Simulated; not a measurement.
## Electronic structure of H2OS3 in real space

```xyz
6

O     0.2759    1.1842   -1.0227
S     0.4382    1.3498    0.4467
S     1.1226   -0.3746    1.2941
S    -0.1253   -2.1298    1.0628
H     1.9904   -0.7562    0.3334
H    -0.4670   -1.7929   -0.1948
```

Geometry: PBE0-D4/def2-TZVP.

All numbers below come from RKS PBE0-D4/def2-TZVPP.

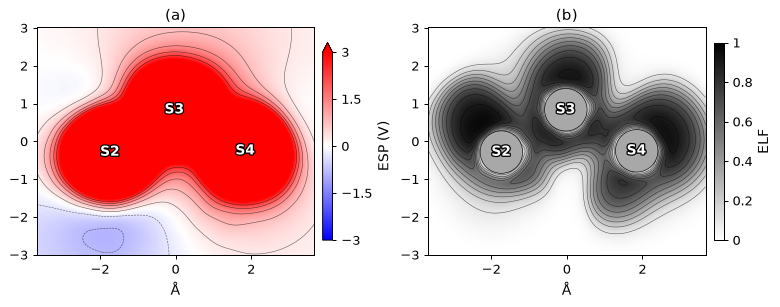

Figure 1. (a) electrostatic potential; (b) electron localisation function on the plane of atoms S2, S3 and S4. Grey discs cover the atomic cores in the ELF map.

What do the fields say about this system?

The plane passes through S nuclei. S–S (2.04 Å): the ELF peaks at about 0.85 between the atoms; a covalent bond. S–S (2.17 Å): the ELF peaks at about 0.85 between the atoms (a shared electron pair). The ELF also peaks beside S4, S2 and S3, away from the bonds: lone-pair regions. In this plane, outside the dense part of the molecule, the potential is most negative (−0.9 V) near O1, which lies off the plane.

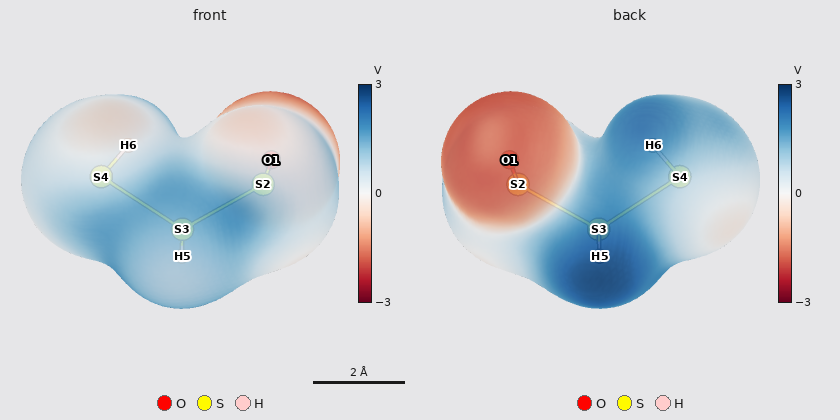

Figure 2. The molecular electrostatic potential painted on the density surface at 0.004 e/bohr³, seen from the front and from behind; the colour scale runs from red (negative) to blue (positive).

Where is the surface potential most negative and most positive?

The most negative region (about −1.8 V, or −42 kcal/mol for a unit charge) lies over O1, the most positive (about +2.7 V, or +62 kcal/mol for a unit charge) over H5. O1 is a likely acceptor of a hydrogen bond.

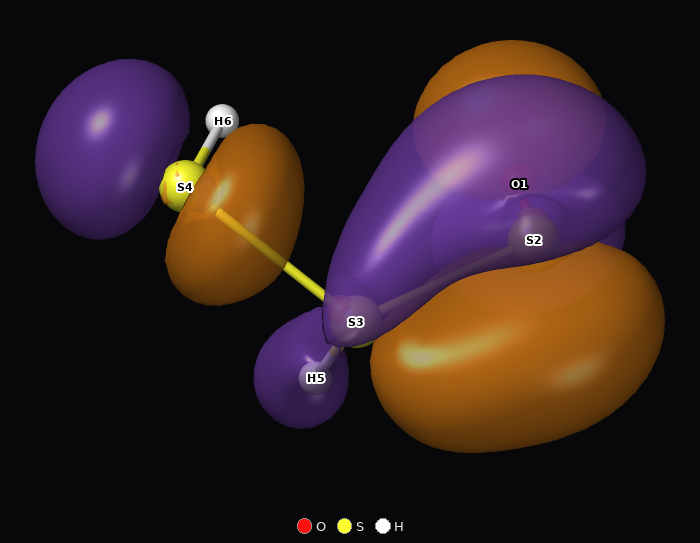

Figure 3. The HOMO at ±0.08 Å⁻³ᐟ² (orange and purple are the two phases), seen at a tilt.

What is the character of this orbital?

By Hirshfeld shares it lies mainly on S2 (about 40 %), O1 (about 35 %), S4 (about 10 %) and S3 (about 10 %); π-antibonding (π*) across S2–O1. Its energy is −6.04 eV.

Time and hardware: the PBE0-D4/def2-TZVPP run behind this (6 atoms in its input) took 2.9 s (wall time) on 2 threads of Arm Neoverse V2. Command: `dft run in.yaml --threads 2 --pin off --events-out ev --progress --plain --max-ram 4352MiB`. The host was shared with other jobs. The program was a development build.
